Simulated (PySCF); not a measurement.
**CH10OSi3: density, localisation and related maps**

Input

```
{"job": {"kind": "nmr", "xc": "PBE0", "basis": "pcSseg-1"}, "charge": 0, "multiplicity": 1}
C     -3.157623    -0.427246     0.093362
O     -1.777245    -0.572472    -0.021094
Si    -0.662291     0.563140    -0.348429
Si     1.234650    -0.739333    -0.348844
Si     3.178064     0.465415    -0.023327
H     -3.409811     0.221814     0.935551
H     -3.580471     0.003077    -0.817653
H     -3.590378    -1.415039     0.257799
H     -0.723077     1.635178     0.661014
H     -1.009880     1.252067    -1.603112
H      1.361651    -1.475659    -1.620937
H      1.162902    -1.825104     0.645160
H      3.274504     1.059398     1.312594
H      4.400691    -0.321910    -0.192019
H      3.293900     1.584664    -0.963287
```

Launched as:

```sh
OMP_NUM_THREADS=1 python probes_run.py task.json out
```

Geometry: GFN2-xTB.

The calculation used PySCF, PBE0/pcSseg-1, SCF density, gas phase, non-relativistic.

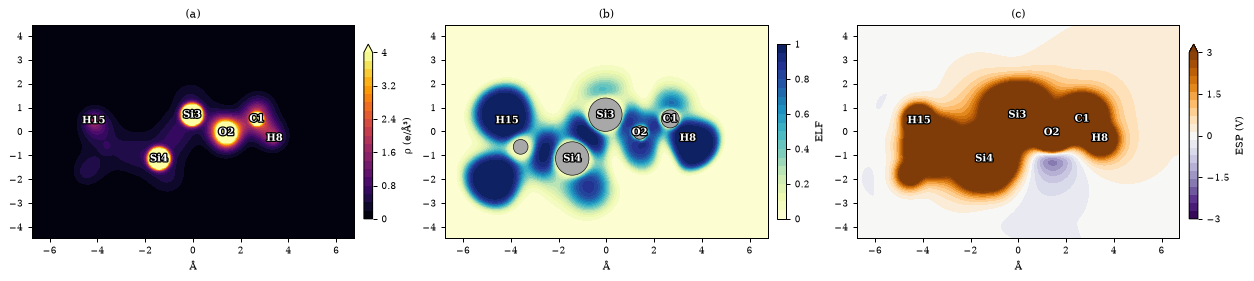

Figure 1. (a) electron density; (b) electron localisation function; (c) electrostatic potential on the plane of atoms O2, C1 and H8. Grey discs cover the atomic cores in the ELF map.

> What do the fields say about this system?

The section cuts through C, O, Si and H sites. C–O (1.39 Å): ρ is about 2.1 e/Å³ halfway, with its minimum of 1.8 e/Å³ about 0.5 Å from C; the ELF peaks at about 0.90 between the atoms (a shared but strongly polarised pair). Si–O (1.62 Å): the density is about 1.2 e/Å³ at the midpoint; the ELF peaks at about 0.85 between the atoms (a polar covalent bond). Si–Si (2.30 Å): ρ is about 0.68 e/Å³ halfway; the ELF peaks at about 1 between the atoms; a shared electron pair. C–H (1.09 Å): ρ at the midpoint is about 2.1 e/Å³; the ELF climbs to about 1 towards the hydrogen, as it does in any bond to H; an ordinary covalent bond to hydrogen. The ELF also peaks beside O2, away from the bonds: lone-pair regions. In this plane, outside the dense part of the molecule, the potential is most negative (−1.7 V) near O2.

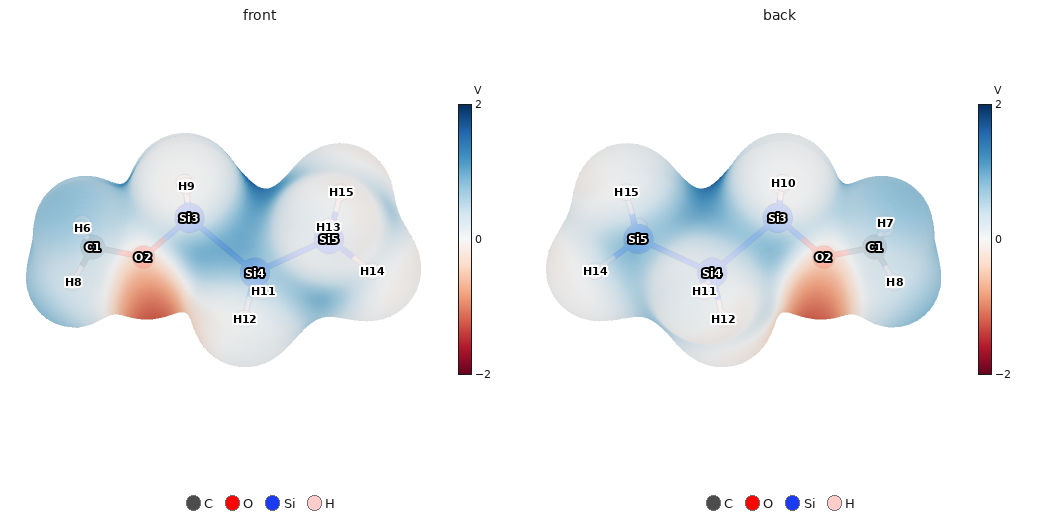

Figure 2. The molecular electrostatic potential painted on the density surface at 0.002 e/bohr³, seen from the front and from behind; the colour scale runs from red (negative) to blue (positive).

> Describe the electrostatic potential map.

The most negative region (about −1.2 V, or −28 kcal/mol for a unit charge) lies over O2, the most positive (about +1.6 V, or +37 kcal/mol for a unit charge) over Si3. O2 is a likely acceptor of a hydrogen bond.

> What dipole moment does the calculation give?

Its dipole moment is 1.55 D.

Time and hardware: the PBE0/pcSseg-1 NMR shielding run behind this (15 atoms in its input) took 41 s of wall time on one thread of Arm Neoverse N1, with a peak memory of 0.71 GiB. The host was shared with other jobs.
